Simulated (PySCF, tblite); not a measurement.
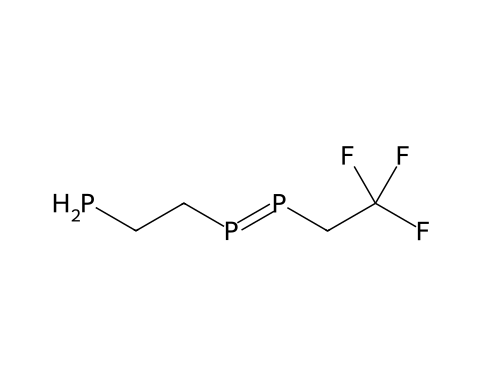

Skeletal drawing of a molecule.

Give its SMILES.

FC(F)(F)C/P=P/CCP

Give the formula, hydrogens included.

C4H8F3P3.

An optimisation with GFN2-xTB gave a structure of which point group?

C1. Other conformers may differ.

More results for the same structure follow; atom numbers are the same in all pictures, views and colours differ. The computed structure is the end point of a GFN2-xTB optimisation. A GFN2-xTB frequency run at this geometry shows a minimum.

**Electronic properties**

A GFN2-xTB frequency run at this geometry shows a minimum. Level of theory: PBE0/pcSseg-1, gas phase (PySCF 2.14.0).

Predict the main results.

- dipole moment: 2.38 D
- HOMO energy (Kohn–Sham orbital): −7.07 eV
- LUMO energy (Kohn–Sham orbital): −2.84 eV
- HOMO–LUMO gap: 4.23 eV

**Bond orders**

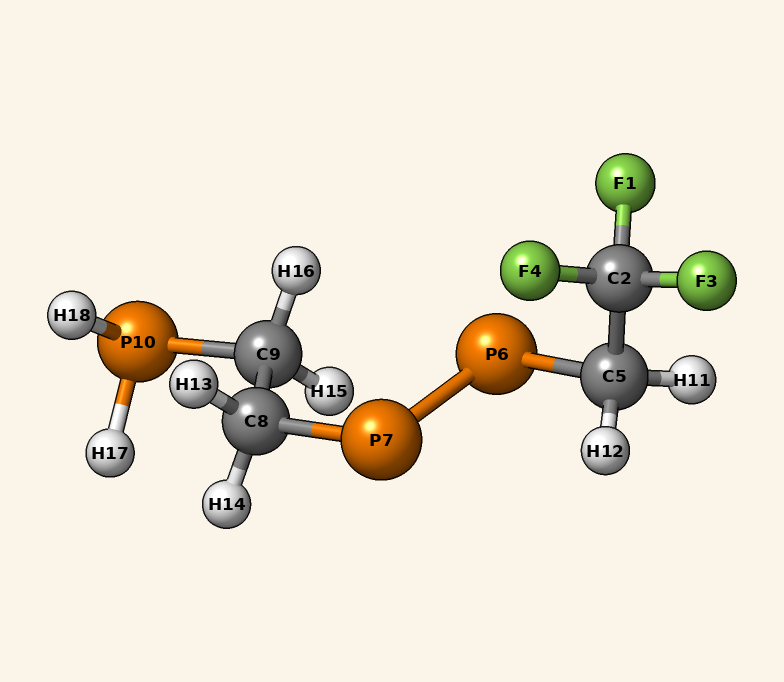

Every bond is drawn as one stick. A GFN2-xTB frequency run at this geometry shows a minimum. Computed with PBE0/pcSseg-1 (PySCF 2.14.0).

List the Mayer bond orders of F1–C2, C2–F3, C2–F4, C2–C5, C5–P6, P6–P7, P7–C8, C8–C9, C9–P10 (bonds between heavy atoms, one of each equivalent set).

```json
{"bond": "F1–C2", "Mayer order": "1.00", "length (Å)": "1.342"}
{"bond": "C2–F3", "Mayer order": "1.01", "length (Å)": "1.343"}
{"bond": "C2–F4", "Mayer order": "1.00", "length (Å)": "1.343"}
{"bond": "C2–C5", "Mayer order": "1.00", "length (Å)": "1.505"}
{"bond": "C5–P6", "Mayer order": "0.93", "length (Å)": "1.886"}
{"bond": "P6–P7", "Mayer order": "1.84", "length (Å)": "2.030"}
{"bond": "P7–C8", "Mayer order": "0.95", "length (Å)": "1.865"}
{"bond": "C8–C9", "Mayer order": "1.02", "length (Å)": "1.518"}
{"bond": "C9–P10", "Mayer order": "0.98", "length (Å)": "1.864"}
```

**NMR shielding**

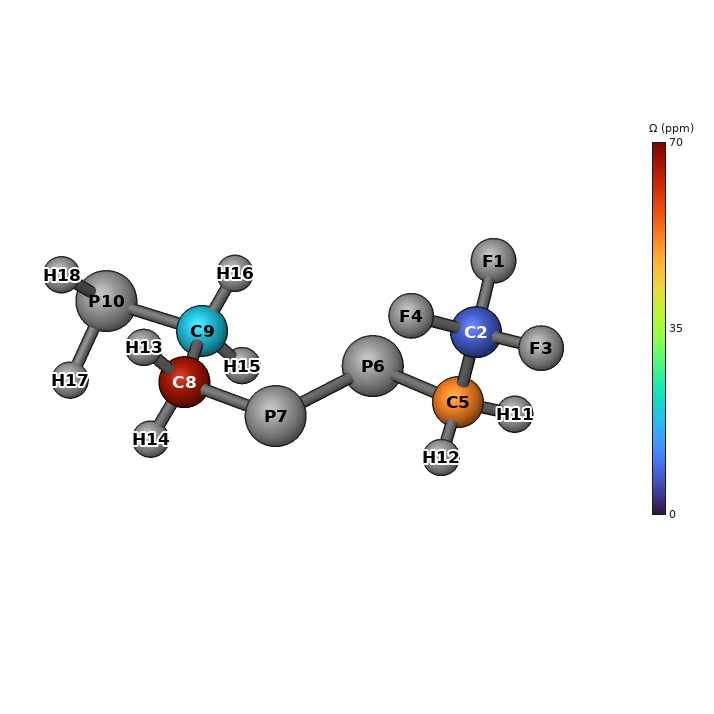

The C atoms are coloured by the span of their shielding tensor. A GFN2-xTB frequency run at this geometry shows a minimum. Properties computed with GIAO PBE0/pcSseg-1 NMR shielding, non-relativistic, gas phase (PySCF 2.14.0). Principal shieldings σ11 ≤ σ22 ≤ σ33, span Ω = σ33 − σ11, skew κ = 3(σiso − σ22)/Ω.

Which C atom has the most anisotropic shielding?

C8, with a span of 66 ppm.

Give the shielding tensors of the C atoms.

```
atom    σ11    σ22    σ33   σiso     Ω      κ
  C2   49.1   53.9   56.5   53.2   7.5  −0.29
  C5  116.7  147.4  169.0  144.4  52.2  −0.17
  C8   97.1  135.2  162.8  131.7  65.7  −0.16
  C9  153.3  164.6  172.0  163.3  18.7  −0.21
```

Shieldings and span in ppm.

**Charges**

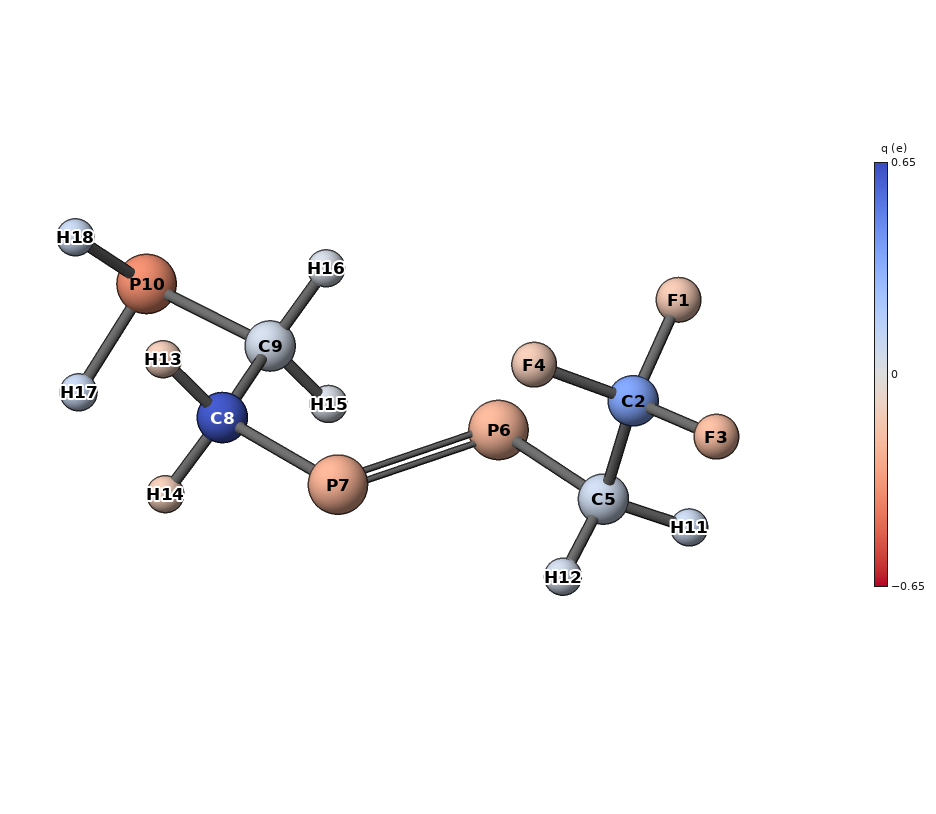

Atoms are coloured by their ESP-fitted charges. A GFN2-xTB frequency run at this geometry shows a minimum. Level of theory: PBE0/pcSseg-1, gas phase (PySCF 2.14.0).

Give the ESP-fitted charges atom by atom.

| atom | value (e) |
| --- | --- |
| F1 | −0.14 |
| C2 | 0.36 |
| F3 | −0.19 |
| F4 | −0.13 |
| C5 | 0.08 |
| P6 | −0.22 |
| P7 | −0.24 |
| C8 | 0.61 |
| C9 | 0.06 |
| P10 | −0.35 |
| H11 | 0.09 |
| H12 | 0.06 |
| H13 | −0.12 |
| H14 | −0.12 |
| H15 | 0.03 |
| H16 | 0.04 |
| H17 | 0.10 |
| H18 | 0.10 |

The geometry is semi-empirical. Around P such bond lengths and angles can be off by a tenth of an ångström or more and by several degrees, and values that hang on the shape move with them.

Wall time with 18 atoms in the input: PBE0/pcSseg-1 NMR shielding in PySCF, 61 s, on one thread of Arm Neoverse V1. The hosts were shared with other jobs, which can slow a run.
